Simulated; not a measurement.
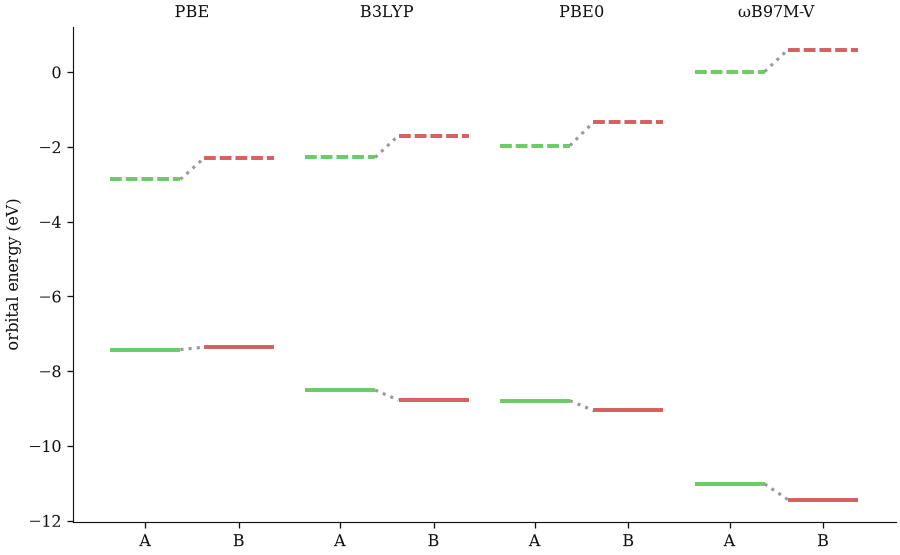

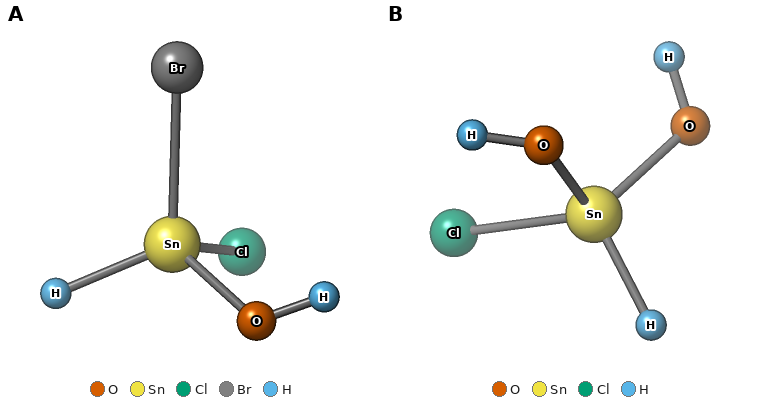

One change: A, SnH₂OBrCl (SMILES [OH][Sn@H]([Cl])[Br]), becomes B, SnH₃O₂Cl (SMILES [OH][SnH]([OH])[Cl]). Br on Sn is replaced by OH. HOMO (solid) and LUMO (dashed) computed in def2-TZVPP at PBE0-D4/def2-TZVP geometries, both minima by their frequencies, gas phase. Empty levels above zero depend strongly on the basis.

### What does the change do to HOMO and LUMO?

PBE: the HOMO rises by 0.06 eV, the LUMO rises by 0.56 eV, and the separation goes from 4.55 to 5.05 eV. B3LYP: the HOMO falls by 0.27 eV, the LUMO rises by 0.59 eV, and the separation goes from 6.23 to 7.08 eV. PBE0: the HOMO falls by 0.26 eV, the LUMO rises by 0.62 eV, and the separation goes from 6.83 to 7.71 eV. ωB97M-V: the HOMO falls by 0.42 eV, the LUMO rises by 0.59 eV, and the separation goes from 11.03 to 12.05 eV.

### Do the functionals agree on the effect?

Not on every direction; the HOMO shift lies between −0.42 and 0.06 eV and the LUMO shift between 0.56 and 0.62 eV, while the separations themselves differ by up to 7.0 eV between functionals.

Known limits of this run: core potentials past krypton; spin-orbit coupling is left out, and with Sn it can shift these values.
